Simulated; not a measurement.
Single-point calculation of CH6O3Sn

- system: CH6O3Sn, SMILES C[Sn](O)(O)O
- method: PBE0/def2-SVP, RKS, core potentials def2-SVP

The geometry comes from this level: PBE0-D4/def2-TZVP.

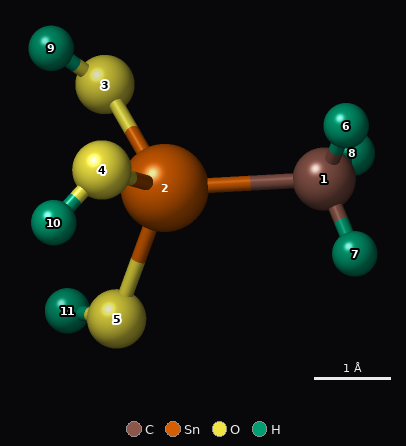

The structure (ball-and-stick view, seen at a tilt; atoms are numbered from 1 in the order of the input). Sticks mark near contacts.

Input file
```yaml
basis:
  gaussian:
    orbitals: def2-SVP
crystal:
  periodic: [false, false, false]
  atoms:
    - symbol: C
      position_ang: [-1.634780, 0.821450, 0.161210]
    - symbol: Sn
      position_ang: [0.242220, -0.121540, -0.023890]
    - symbol: O
      position_ang: [0.658370, -1.274060, 1.505120]
    - symbol: O
      position_ang: [1.718000, 1.160190, -0.160160]
    - symbol: O
      position_ang: [0.358560, -1.259930, -1.614460]
    - symbol: H
      position_ang: [-1.512400, 1.751180, 0.714920]
    - symbol: H
      position_ang: [-2.026840, 1.031120, -0.832930]
    - symbol: H
      position_ang: [-2.314250, 0.158830, 0.695300]
    - symbol: H
      position_ang: [1.532360, -1.093390, 1.861260]
    - symbol: H
      position_ang: [2.293460, 0.964390, -0.904370]
    - symbol: H
      position_ang: [0.685300, -2.138250, -1.402000]
hamiltonian:
  xc: pbe0
accuracy: high
output: {orbitals: {seedname: orbitals}}
```

Launched with:
```bash
dft run job.yaml --threads 1 --pin off --max-ram 3480MiB --events-out events.jsonl --progress --plain --runs-dir runs
```

Log
```
Functional definition: PBE0
  name "PBE0"
  parameter a = 0.25
  parameter kappa = 0.804
  parameter beta = 0.06672455060314922
  exchange = (1 - a)*pbe_x(kappa = kappa, mu = beta*pi^2/3) + a*exact_x
  correlation = pbe_c(beta = beta)
2647 factors; integrals over basis functions are off by at most 1.1e-8 eV
mean field evaluation 1: about -13080.2123 eV, gradient 8.8e1 eV
mean field evaluation 2: about -13062.8509 eV, gradient 1.3e2 eV
mean field evaluation 4: about -13094.6826 eV, gradient 4.7e0 eV
mean field evaluation 8: about -13094.9662 eV, gradient 2.0e-1 eV
mean field evaluation 16: about -13094.9663 eV, gradient 1.4e-5 eV
mean field -13094.96627684 eV, -481.2311345869 hartree, gradient 5.3e-8 eV, S^2 0.000000; 0 other end points of the search recorded, 0 dependent functions left out
reference -13094.96628003 eV, -481.2311347040 hartree; 29, 29 occupied and 83, 83 virtual orbitals, 2647 factors
Total energy: -13094.96628003 eV, -481.2311347040 hartree
```

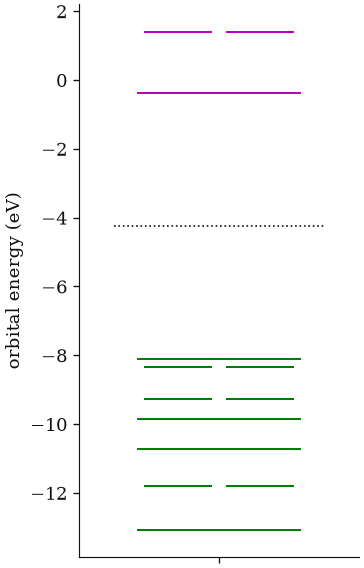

Orbital energies near the frontier; the dotted line parts filled from empty levels, and levels within 0.02 eV of each other stand side by side. Highest filled −8.11 eV, lowest empty −0.37 eV, 7.74 eV apart.

Key numbers

| quantity | value |
| --- | --- |
| outcome | converged |
| total energy | −481.231135 hartree |
| basis functions | 112 |
| SCF solution under orbital rotations | stable |
| HOMO | −8.11 eV |
| LUMO | −0.37 eV |
| hardware | 1 thread of AMD EPYC (Zen 5), 32 GiB of memory available, shared host |
| wall time | 6 s |
| peak memory | 0.5 GiB |
